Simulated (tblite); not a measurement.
Run report: CH₃AlBrO, polarizability calculation

CH₃AlBrO, multiplicity 2, SMILES C[O][Al][Br], computed with GFN2-xTB, U-SCC (tblite 0.8.0).

The geometry comes from this level: GFN2-xTB.

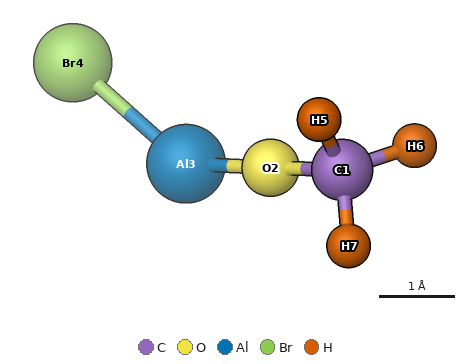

Figure 1. The structure as given in the input (ball-and-stick view, seen at a tilt; atoms are numbered from 1 in the order of the input). Sticks mark near contacts. Bond lengths as drawn: Al–Br 2.32 Å, Al–O 1.65 Å, C–H 1.09 Å and C–O 1.41 Å.

Key numbers

```tsv
quantity	value
outcome	converged
total energy	−12.969589 hartree
basis functions	29
largest force	0.041 eV/Å
dipole moment	4.54 D
hardware	1 thread of Intel Xeon @ 2.50GHz (Skylake/Cascade Lake), 189 GiB of memory available, shared host
peak memory	0.067 GiB
```

The input (script.py)
```python
import json
import numpy as np
from tblite.interface import Calculator
from tblite.library import ffi
from tblite.interface import symbols_to_numbers

symbols = list(map(str, np.loadtxt("geom.xyz", skiprows=2, usecols=0, dtype=str, ndmin=1)))
numbers = np.array(symbols_to_numbers(symbols))
positions = np.loadtxt("geom.xyz", skiprows=2, usecols=(1, 2, 3), ndmin=2) / 0.52917721

def dipole(field):
    calculator = Calculator("GFN2-xTB", numbers, positions, charge=0, uhf=1)
    calculator.set("verbosity", 0)
    calculator.set("accuracy", 0.01)
    calculator.add("spin-polarization", 1.0)
    calculator.add("electric-field", ffi.new("double[3]", list(field)))
    return calculator.singlepoint()

F = 0.001  # field step, atomic units
wfn = dipole([0.0, 0.0, 0.0])
alpha = np.array([(dipole(F * v).get('dipole') - dipole(-F * v).get('dipole')) / (2 * F) for v in np.eye(3)])
print(f"E = {wfn.get('energy'):.8f} Eh")
print("polarizability tensor (bohr^3)")
for row in alpha:
    print("".join(f"{v:12.4f}" for v in row))
w = np.linalg.eigvalsh((alpha + alpha.T) / 2)
print("principal values", np.round(w, 3), " isotropic %.3f" % w.mean())
out = {k: np.asarray(wfn.get(k)).tolist() for k in ("energy", "gradient", "charges", "dipole", "orbital-energies", "orbital-occupations")}
out.update(symbols=symbols, positions=(positions * 0.529177210903).tolist(), alpha=alpha.tolist())
json.dump(out, open("results.json", "w"))
```

File geom.xyz
```
7
start geometry
C     -0.447730     0.617750    -0.931150
O      0.064850    -0.289310     0.013900
Al     0.670430    -1.336800     1.137110
Br     1.454800    -1.550390     3.309180
H      0.015430     1.596190    -0.789790
H     -1.527230     0.707270    -0.802700
H     -0.230550     0.255290    -1.936560
```

Launched with:
```bash
python script.py
```

The program's output
```
E = -12.96958897 Eh
polarizability tensor (bohr^3)
     74.6690     -4.3877     18.0252
     -4.3877     72.3018     -9.9364
     18.0256     -9.9373    114.4179
principal values [ 67.606  70.116 123.667]  isotropic 87.130
```

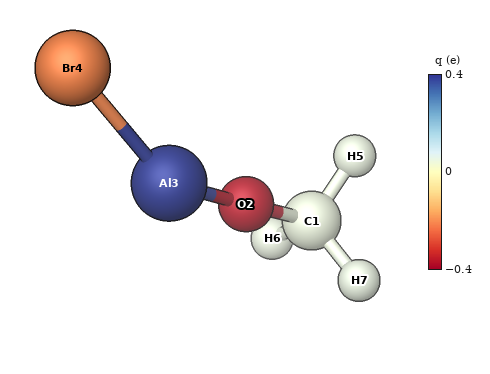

Figure 2. Mulliken charges, as the colour of each atom (ball-and-stick view, seen at a tilt; atoms are numbered from 1 in the order of the input). By element: C +0.04, O −0.36, Al +0.38, Br −0.21 and H +0.04 to +0.05 e.

Cost: the tblite run behind this (7 atoms in its input) needed 0.38 s (wall time) on one thread of Intel Xeon at 2.5 GHz (Skylake/Cascade Lake). The machine was shared with other jobs, which can slow a run.
